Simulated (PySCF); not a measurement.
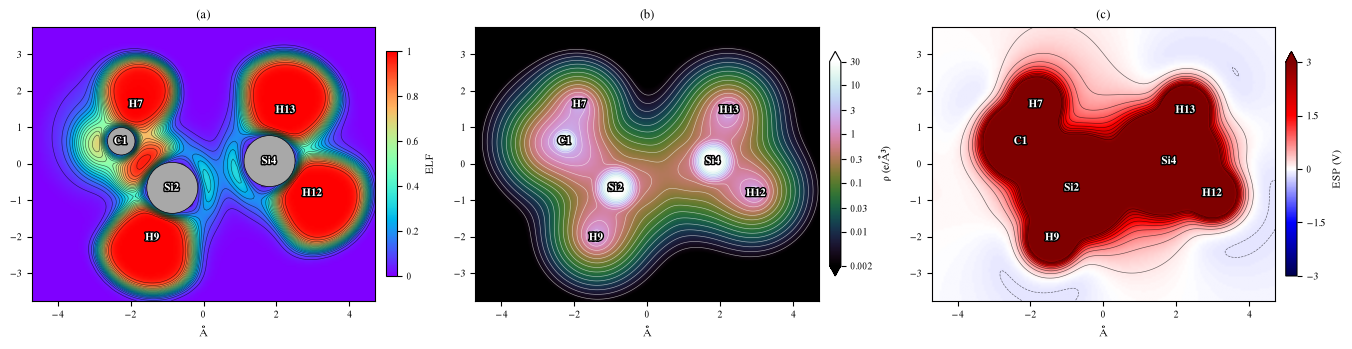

Figure. C$_{3}$H$_{10}$Si$_{2}$ (SMILES C[SiH]1C[SiH2]C1). (a) ELF; (b) total electron density; (c) electrostatic potential on the plane of atoms Si2, C1 and H7. Grey discs cover the atomic cores in the ELF map.

Geometry: GFN2-xTB.

Theory: PBE0/pcSseg-1, SCF density, gas phase, non-relativistic (PySCF).

Input file:

```
{"job": {"kind": "nmr", "xc": "PBE0", "basis": "pcSseg-1"}, "charge": 0, "multiplicity": 1}
C      2.130614    -0.299567    -0.536730
Si     0.625709    -0.342021     0.616707
C     -0.926361    -1.168189    -0.158867
Si    -1.881350     0.494698    -0.199202
C     -0.368525     1.302498     0.659472
H      2.547830    -1.292207    -0.672857
H      1.861606     0.084644    -1.515837
H      2.915028     0.334245    -0.135486
H      1.010395    -0.865823     1.936359
H     -1.386574    -1.923784     0.471981
H     -0.770699    -1.631538    -1.129656
H     -3.118852     0.513825     0.584799
H     -2.147184     1.002363    -1.548524
H     -0.575347     1.667765     1.661813
H      0.079296     2.131081     0.116771
```

Run with:

```sh
OMP_NUM_THREADS=1 python probes_run.py task.json out
```

Read the bonding off the picture.

The plane passes through C, Si and H nuclei. C–Si (1.90 Å): ρ at the midpoint is about 0.92 e/Å³; the ELF peaks at about 0.95 between the atoms; a shared electron pair. C–H (1.09 Å): ρ at the midpoint is about 1.9 e/Å³; the ELF climbs to about 1 towards the hydrogen, as it does in any bond to H; a covalent bond by its length. Si–H (1.47 Å): ρ is about 0.81 e/Å³ halfway; the ELF climbs to about 1 towards the hydrogen. The potential has no marked negative region in this plane.

The PBE0/pcSseg-1 NMR shielding run behind this (15 atoms in its input) took 61 s on one thread (processor not recorded).
